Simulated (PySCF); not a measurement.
# C₃H₅BrGe: NMR shifts, electronic excitations and K edges in gas and solvents

Aim: compute the NMR shifts, electronic excitations and K edges of C₃H₅BrGe (`CC#[C][GeH2][Br]`), and see what a dielectric continuum does where one was used.

The runs use PySCF 2.14.0, with density-fitted response routines of our own; the level of theory stands in each step. All values are computed, except where a source is named. Atoms count from 0, in the outputs and in this text.

## (1) The starting structure

10 atoms, charge 0, multiplicity 1; geometry from: GFN2-xTB.

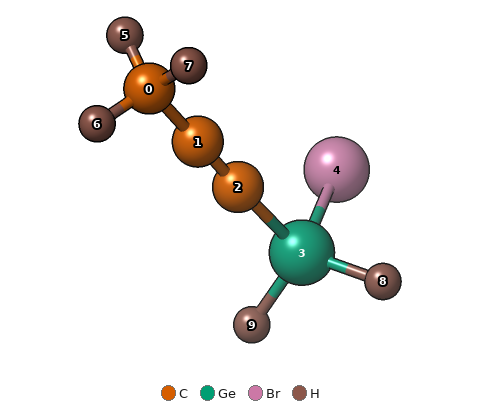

As it starts; carbon orange, germanium teal, bromine pink, hydrogen brown, atoms numbered.

## (2) Optimising the geometry at PBE0-D3(BJ)/def2-SVP

Job settings and geometry (Å):

```
{"job": {"xc": "PBE0", "basis": "def2-SVP", "d3": "d3bj", "grid": 1, "kind": "geom"}, "charge": 0, "multiplicity": 1}
C     -2.273920     0.205091     0.189435
C     -0.851526     0.065784    -0.005681
C      0.335374    -0.051352    -0.189056
Ge     2.209040    -0.222054    -0.365814
Br     3.115967    -0.010931     1.711314
H     -2.467860     0.707734     1.136353
H     -2.704827     0.792707    -0.620652
H     -2.744311    -0.777434     0.205903
H      2.598302    -1.585336    -0.874829
H      2.792644     0.880445    -1.209501
```

What it wrote:

```text
step   0  E = -4767.11182068  max force = 0.026338
step   1  E = -4767.11345894  max force = 0.003189
step   2  E = -4767.11356793  max force = 0.000346
step   3  E = -4767.11356824  max force = 0.000247
optimisation converged
```

Run time: 36 s. Hardware: 1 thread, shared host.

The steps of the relaxation:

```tsv
step	energy from step 0 (eV)	largest force component (eV/Å)
0	0.0000	1.3544
1	-0.0446	0.1640
2	-0.0475	0.0178
3	-0.0476	0.0127
```

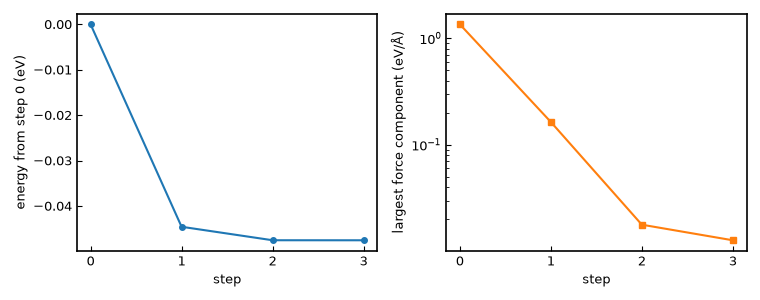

Energy and largest force along the relaxation.

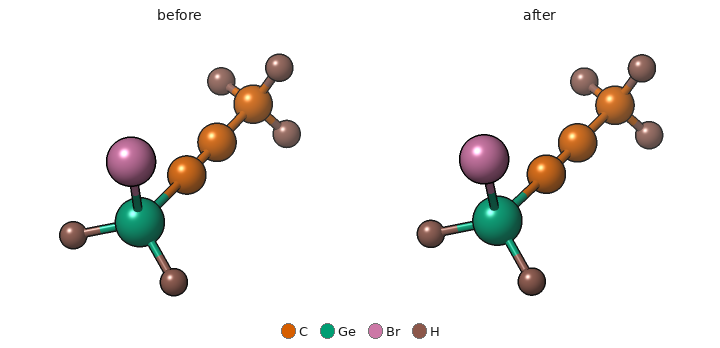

The geometry before (left) and after (right).

Close pairs (by a distance rule), those that changed most:

```tsv
bond	before (Å)	after (Å)	change (Å)
Ge3–Br4	2.276	2.315	+0.038
Ge3–H9	1.506	1.533	+0.027
Ge3–H8	1.506	1.532	+0.026
C0–H5	1.089	1.101	+0.012
C1–C2	1.207	1.218	+0.012
C0–H7	1.089	1.101	+0.011
C0–H6	1.090	1.101	+0.011
C0–C1	1.442	1.450	+0.008
```

The end geometry stands in the next job.

```tsv
at the end point	value
point group (found at 0.08 Å tolerance)	C1
rotational constants (GHz, main isotopes)	3.588, 0.852, 0.698
dipole moment (D)	2.82
```

## (3) NMR shieldings: PBE0/pcSseg-1 in chloroform

Job settings and geometry (Å):

```
{"job": {"kind": "nmr", "xc": "PBE0", "basis": "pcSseg-1", "solvent": "chloroform", "pop": true}, "charge": 0, "multiplicity": 1}
C     -1.805374     0.335171     0.210406
C     -0.376544     0.169787     0.026107
C      0.824818     0.034222    -0.123416
Ge     2.684613    -0.190288    -0.305490
Br     3.641081    -0.059741     1.798281
H     -2.017681     0.848128     1.161322
H     -2.241872     0.934568    -0.603420
H     -2.316519    -0.639740     0.228600
H      3.017443    -1.580476    -0.857604
H      3.292896     0.934283    -1.150629
```

With the program's defaults for keys left out, this is: GIAO PBE0/pcSseg-1 NMR shielding, non-relativistic, IEF-PCM chloroform.

What it wrote:

```text
coarse grid: 42648 points
cycle   1  E = -4767.1729509504  dE = -1.449e+00  |g| = 1.147e+00  |ddm| = 3.665e+00
cycle   2  E = -4767.1529904985  dE =  1.996e-02  |g| = 1.015e+00  |ddm| = 1.344e+00
cycle   3  E = -4767.2563465437  dE = -1.034e-01  |g| = 1.748e-01  |ddm| = 8.546e-01
cycle   4  E = -4767.2595193672  dE = -3.173e-03  |g| = 3.080e-02  |ddm| = 1.353e-01
cycle   5  E = -4767.2595884149  dE = -6.905e-05  |g| = 5.775e-03  |ddm| = 1.982e-02
cycle   6  E = -4767.2595934562  dE = -5.041e-06  |g| = 3.249e-03  |ddm| = 7.015e-03
cycle   7  E = -4767.2595957891  dE = -2.333e-06  |g| = 1.067e-03  |ddm| = 2.696e-03
final grid: 86600 points
cycle   8  E = -4767.2595733127  dE =  7.436e-07  |g| = 2.100e-03  |ddm| = 2.813e-03
cycle   9  E = -4767.2595695884  dE =  3.724e-06  |g| = 4.421e-03  |ddm| = 4.464e-03
cycle  10  E = -4767.2595743649  dE = -4.777e-06  |g| = 2.774e-04  |ddm| = 2.989e-03
cycle  11  E = -4767.2595743801  dE = -1.522e-08  |g| = 2.125e-05  |ddm| = 2.282e-04
cycle  12  E = -4767.2595743802  dE = -7.549e-11  |g| = 5.435e-06  |ddm| = 2.317e-05
converged SCF energy = -4767.2595743802

GIAO shielding tensors (ppm)
atom      isotropic    diamagn.    paramagn.     s11        s22        s33       span
  0 C      179.123     251.736     -72.613    169.662    169.687    198.022     28.360
  1 C       65.220     268.689    -203.469    -31.396    -28.977    256.034    287.430
  2 C      105.171     268.853    -163.682     13.903     27.854    273.755    259.852
  3 Ge    1436.081    2753.436   -1317.355   1362.995   1392.811   1552.436    189.440
  4 Br    2736.901    3123.429    -386.529   2524.250   2755.178   2931.274    407.024
  5 H       29.054      27.838       1.216     23.958     27.526     35.679     11.720
  6 H       29.135      27.696       1.439     24.104     27.092     36.207     12.103
  7 H       29.120      28.202       0.918     24.091     27.204     36.066     11.975
  8 H       25.707      26.187      -0.480     18.416     21.212     37.494     19.078
  9 H       25.719      26.024      -0.305     18.440     21.202     37.517     19.078
```

Wall time 22 s (1 thread, shared host).

Shifts follow as δ = σ(reference) − σ, with reference shieldings (ppm) from runs at the same level and on the same kind of geometry: ¹H TMS 31.25, ¹³C TMS 185.2, ⁷³Ge GeMe4 1330. The references are single molecules in the same continuum. Atoms listed in one row are averaged.

```tsv
atoms	environment	σ (ppm)	δ (ppm)
C1	alkyne carbon	65.2	119.9
C2	alkyne carbon	105.2	80.0
C0	propargylic methyl carbon	179.1	6.0
H8, H9	hydrogen on a germanium bonded to C, Br	25.71	5.53
H5, H6, H7	hydrogen on a propargylic methyl carbon	29.10	2.14
Ge3	germanium bonded to C, Br, 2 H	1436	-107
Br4	bromine bonded to Ge	2737	–
```

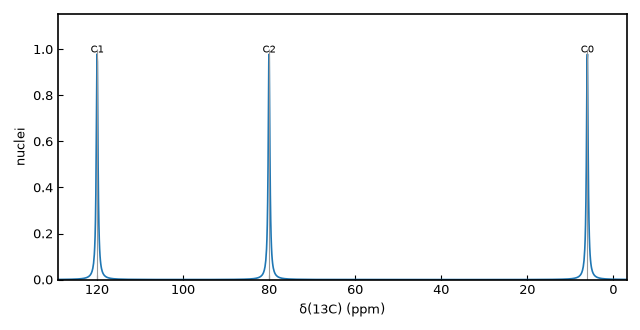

¹³C lines at the computed shifts, without couplings. Lines are broadened to a width of 0.46 ppm (Lorentzian).

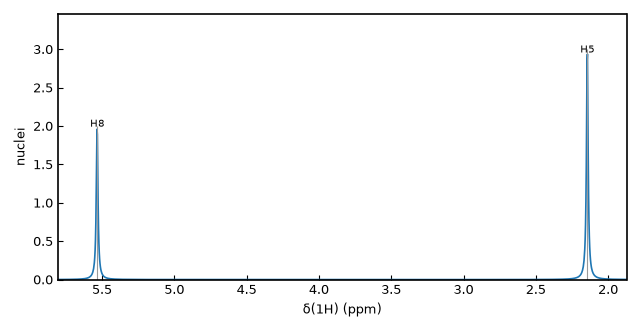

¹H lines at the computed shifts, without couplings. Lines are broadened to a width of 0.01 ppm (Lorentzian).

The run also stored atomic charges by several schemes (e):

```tsv
atoms	Mulliken	IAO	Hirshfeld	ESP fit
C0	-0.18	-0.44	-0.09	-0.50
C1	-0.21	0.03	-0.02	0.13
C2	-0.42	-0.39	-0.20	-0.26
Ge3	0.61	0.66	0.36	0.10
Br4	-0.39	-0.28	-0.18	-0.18
```

Hirshfeld charges:

```tsv
atom	value (e)
C0	-0.09
C1	-0.02
C2	-0.20
Ge3	0.36
Br4	-0.18
H5	0.07
H6	0.07
H7	0.07
H8	-0.05
H9	-0.05
```

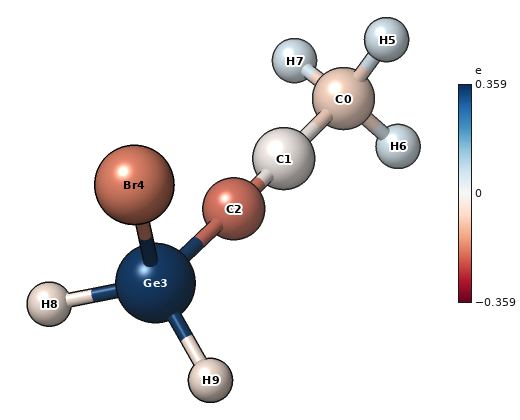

Hirshfeld charges, as colours on the atoms.

Mayer bond orders: C0–C1 1.18, C1–C2 2.71, C2–Ge3 0.87, Ge3–Br4 0.88.

## (4) Nuclear shieldings: PBE0/pcSseg-1 in tetrahydrofuran

Same as in step 3 but for these lines:

```diff
@@ -1,2 +1,2 @@
-{"job": {"kind": "nmr", "xc": "PBE0", "basis": "pcSseg-1", "solvent": "chloroform", "pop": true}, "charge": 0, "multiplicity": 1}
+{"job": {"kind": "nmr", "xc": "PBE0", "basis": "pcSseg-1", "solvent": "tetrahydrofuran", "pop": false}, "charge": 0, "multiplicity": 1}
 C     -1.805374     0.335171     0.210406
```

With the program's defaults for keys left out, this is: GIAO PBE0/pcSseg-1 NMR shielding, non-relativistic, IEF-PCM tetrahydrofuran.

What it wrote:

```text
coarse grid: 42648 points
cycle   1  E = -4767.1739194802  dE = -1.450e+00  |g| = 1.146e+00  |ddm| = 3.665e+00
cycle   2  E = -4767.1546325613  dE =  1.929e-02  |g| = 1.014e+00  |ddm| = 1.338e+00
cycle   3  E = -4767.2570601882  dE = -1.024e-01  |g| = 1.739e-01  |ddm| = 8.499e-01
cycle   4  E = -4767.2601559045  dE = -3.096e-03  |g| = 3.045e-02  |ddm| = 1.333e-01
cycle   5  E = -4767.2602226380  dE = -6.673e-05  |g| = 5.986e-03  |ddm| = 1.945e-02
cycle   6  E = -4767.2602279247  dE = -5.287e-06  |g| = 3.511e-03  |ddm| = 7.084e-03
cycle   7  E = -4767.2602307249  dE = -2.800e-06  |g| = 9.878e-04  |ddm| = 2.823e-03
final grid: 86600 points
cycle   8  E = -4767.2602084998  dE =  5.445e-07  |g| = 1.860e-03  |ddm| = 2.652e-03
cycle   9  E = -4767.2602057860  dE =  2.714e-06  |g| = 3.817e-03  |ddm| = 3.910e-03
cycle  10  E = -4767.2602093102  dE = -3.524e-06  |g| = 2.847e-04  |ddm| = 2.596e-03
cycle  11  E = -4767.2602093265  dE = -1.630e-08  |g| = 2.137e-05  |ddm| = 2.289e-04
cycle  12  E = -4767.2602093265  dE = -8.640e-11  |g| = 5.491e-06  |ddm| = 2.345e-05
converged SCF energy = -4767.2602093265

GIAO shielding tensors (ppm)
atom      isotropic    diamagn.    paramagn.     s11        s22        s33       span
  0 C      179.198     251.793     -72.596    169.659    169.697    198.237     28.578
  1 C       64.713     268.701    -203.988    -32.108    -29.762    256.009    288.116
  2 C      105.440     268.845    -163.405     14.251     28.211    273.858    259.608
  3 Ge    1435.852    2753.450   -1317.598   1363.461   1392.113   1551.983    188.523
  4 Br    2740.269    3123.469    -383.200   2528.390   2759.246   2933.171    404.781
  5 H       29.034      27.803       1.231     23.934     27.495     35.675     11.741
  6 H       29.107      27.657       1.450     24.072     27.050     36.199     12.127
  7 H       29.096      28.166       0.930     24.061     27.167     36.059     11.998
  8 H       25.687      26.155      -0.469     18.394     21.189     37.477     19.083
  9 H       25.698      25.993      -0.295     18.417     21.178     37.500     19.083
```

It took 21 s on 1 thread, shared host.

This run: δ C1 120.6, C2 79.8, C0 6.1, Ge3 -106, H8 5.55, H5 2.17 ppm (means over like atoms).

(Part 1 of 2 ends here.)
